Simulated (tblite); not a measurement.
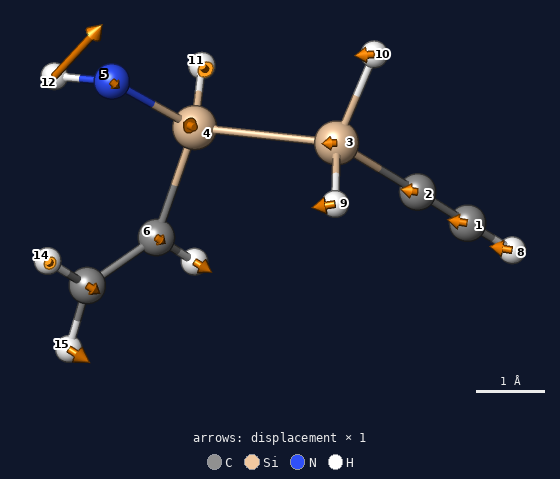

A relaxation of C4H8NSi2 (multiplicity 2). The starting structure is drawn; orange arrows show the displacements, at their true length. The two geometries are superimposed by the best rigid fit.

The picture is a ball-and-stick view, seen from a free direction.

Computed with tblite 0.8.0, GFN2-xTB geometry optimisation, gas phase. 

Q: Which element moves most?

A: Hydrogen: up to 1.25 Å, against 0.32 Å for carbon.

Q: What happened in the run?

A: The atom that moves furthest after the best rigid fit is an H atom (1.25 Å). By element the largest moves are H 1.25 Å, C 0.32 Å, Si 0.31 Å, N 0.17 Å. Among the contacts that change: N–Si 1.760 → 1.638 Å, Si–Si 2.331 → 2.432 Å, C–Si 1.886 → 1.841 Å, H–Si 1.502 → 1.462 Å. Among the angles between lasting bonds that change: N–Si–H 106.3° → 130.4°, Si–Si–N 115.2° → 97.5°, Si–N–H 107.0° → 123.7°. Among other motions, groups turn about N–Si by about 80°. The energy falls by 86.2 kJ/mol in 78 geometry steps.

Cost: the GFN2-xTB geometry optimisation behind this (15 atoms in its input) needed 0.73 s of wall time on one thread of AMD EPYC 7B13, with a peak memory of 0.18 GiB. The host was shared with other jobs.
